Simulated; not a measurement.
# States across Fe/LiH/Fe

The density of states of Fe/LiH/Fe, layer by layer along the current (PBE). Dotted lines bound the barrier, the dashed one is the Fermi level; the scale's end colour stands for higher values too. The parts are Fe bcc (001), LiH rock salt (001) and Fe bcc (001). The stack stands between vacuum, so its outermost layers are free surfaces.

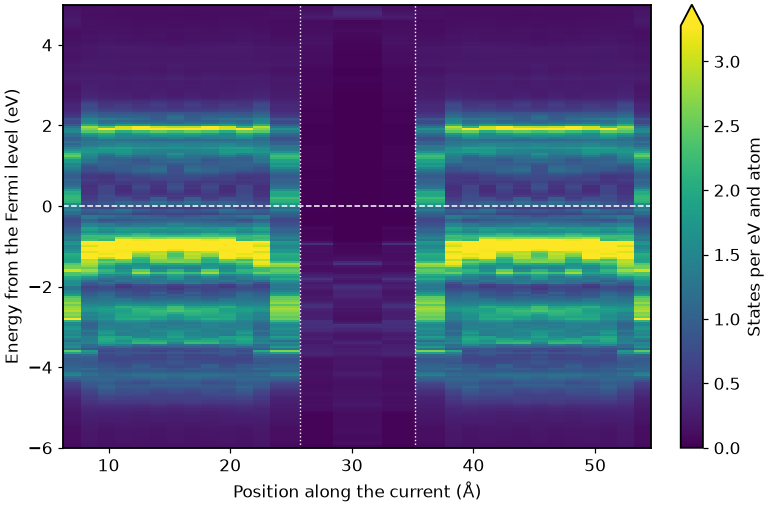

Within 0.15 eV of the Fermi level the layers inside both electrodes have about 0.91 states per eV and atom; the barrier's first layer has 0.016 (H/Li), its last one 0.016 (H/Li), and those between them about 0.0035. States of a metal reach a little way into an insulator beside it; here few of them are left in the middle.

Unless a measurement is named, the values are calculated.

The run (SCF, transmission and DOS, PBE, spin-polarised, Li2Fe13H2, 34 atoms, k-mesh 10×10×1, cutoff 420 eV) took 10 min on 4 threads of Arm Neoverse V1, shared host.
